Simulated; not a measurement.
# C2H7GeN: single-point calculation

The run: single-point calculation of C2H7GeN. Method and program: RKS B3LYP-D3/6-31G.

The geometry comes from this level: PBE0-D4/def2-TZVP.

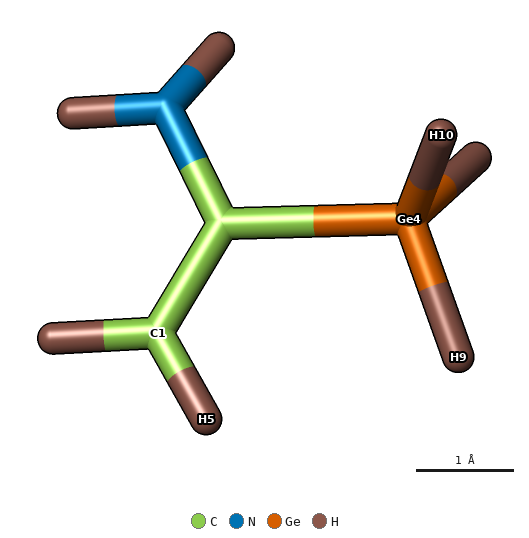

*The input geometry (stick view, seen at a tilt; atoms are numbered from 1 in the order of the input). Sticks mark near contacts.*

### Input file
```yaml
crystal:
  periodic: [false, false, false]
  atoms:
    - {symbol: C, position_ang: [-1.413734, 0.646423, -0.252397]}
    - {symbol: C, position_ang: [-0.312059, 0.073407, 0.242370]}
    - {symbol: N, position_ang: [-0.160310, -0.306902, 1.565210]}
    - {symbol: Ge, position_ang: [1.147468, -0.412744, -0.957888]}
    - {symbol: H, position_ang: [-1.508814, 0.857374, -1.308540]}
    - {symbol: H, position_ang: [-2.257559, 0.906808, 0.382407]}
    - {symbol: H, position_ang: [-0.836075, 0.076128, 2.210403]}
    - {symbol: H, position_ang: [0.775910, -0.284876, 1.934555]}
    - {symbol: H, position_ang: [0.900134, 0.227376, -2.328960]}
    - {symbol: H, position_ang: [1.251715, -1.941035, -1.094494]}
    - {symbol: H, position_ang: [2.478627, 0.101141, -0.371966]}
basis:
  gaussian: {orbitals: 6-31G, point_charges: [{charge: 1.00, position_ang: [5.525, 0.213, -0.024]}]}
hamiltonian: {xc: {name: B3LYP-D3}}
scf: {lower_state_search: light}
```

Hardware: 4 threads of AMD EPYC, 15 GiB of memory available, shared host.

Run as:
```bash
dft run in.yaml --threads 4 --pin off --events-out ev --progress --plain --max-ram 10444MiB
```

### Log
```
Error: YAML parse error: error: line 17 column 19: hamiltonian.xc: no functional is named "B3LYP-D3"; the names, which are not case-sensitive, are SVWN5, SPW92, PBE, PBE0, PBEsol, revPBE, revPBE0, RPBE, rPW86-PBE, HSE06, wPBEh, LC-wPBE, HISS, HF, BLYP, B3LYP, B3LYP5, BHLYP, CAM-B3LYP, r2SCAN, r2SCANh, r2SCAN0, r2SCAN50, B97, wB97, wB97X, wB97X-V, B97M-V, wB97M-V, B2PLYP, B2GP-PLYP, PBE0-DH, PBE-QIDH
  --> <input>:17:19
   |
15 | basis:
16 |   gaussian: {orbitals: 6-31G, point_charges: [{charge: 1.00, position_ang: [5.525, …
17 | hamiltonian: {xc: {name: B3LYP-D3}}
   |                   ^ hamiltonian.xc: no functional is named "B3LYP-D3"; the names, which are not case-sensitive, are SVWN5, SPW92, PBE, PBE0, PBEsol, revPBE, revPBE0, RPBE, rPW86-PBE, HSE06, wPBEh, LC-wPBE, HISS, HF, BLYP, B3LYP, B3LYP5, BHLYP, CAM-B3LYP, r2SCAN, r2SCANh, r2SCAN0, r2SCAN50, B97, wB97, wB97X, wB97X-V, B97M-V, wB97M-V, B2PLYP, B2GP-PLYP, PBE0-DH, PBE-QIDH
18 | scf: {lower_state_search: light}
   |
```

### What the run reported

```json
{"quantity": "outcome", "value": "refused by the program"}
```

The input was spoiled on purpose: method. The program refused the input: “YAML parse error: error: line 17 column 19: hamiltonian.xc: no functional is named "B3LYP-D3" …”

The run behind this (11 atoms in its input) lasted 0.05 s of wall time on 4 threads of AMD EPYC 9R14. The machine was shared, so the time is rough. The program was a development build.
